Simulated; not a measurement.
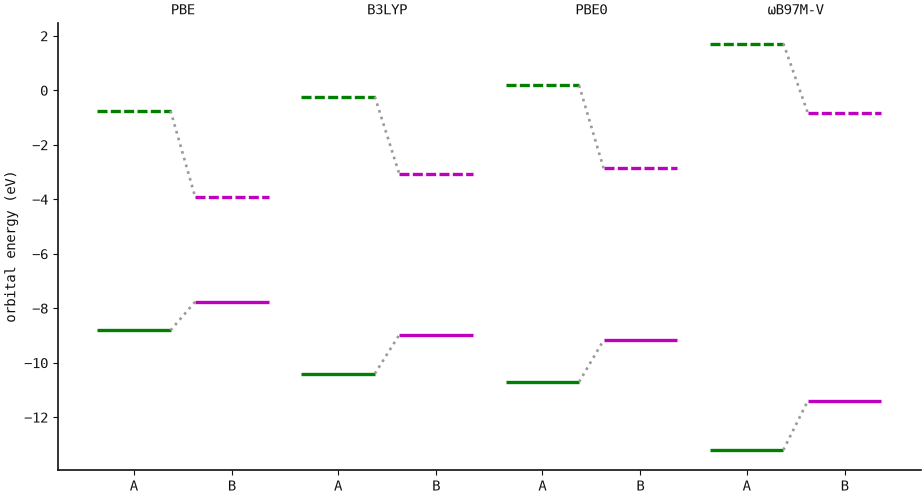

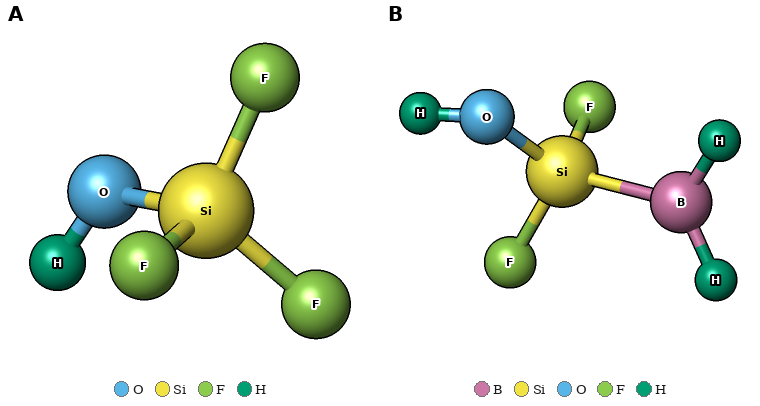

One change: A, SiHOF₃ (SMILES O[Si](F)(F)F), becomes B, BSiH₃OF₂ (SMILES B[Si](O)(F)F). F on Si is replaced by BH₂. HOMO (solid) and LUMO (dashed) computed in def2-TZVPP at PBE0-D4/def2-TZVP geometries, both minima by their frequencies, gas phase. Empty levels above zero depend strongly on the basis.

### What does the change do to HOMO and LUMO?

PBE: the HOMO rises by 1.05 eV, the LUMO falls by 3.15 eV, and the separation goes from 8.06 to 3.87 eV. B3LYP: the HOMO rises by 1.43 eV, the LUMO falls by 2.84 eV, and the separation goes from 10.17 to 5.90 eV. PBE0: the HOMO rises by 1.53 eV, the LUMO falls by 3.04 eV, and the separation goes from 10.88 to 6.31 eV. ωB97M-V: the HOMO rises by 1.81 eV, the LUMO falls by 2.56 eV, and the separation goes from 14.92 to 10.56 eV.

### Do the functionals agree on the effect?

They agree on the direction for both levels; the HOMO shift lies between 1.05 and 1.81 eV and the LUMO shift between −3.15 and −2.56 eV, while the separations themselves differ by up to 6.9 eV between functionals.
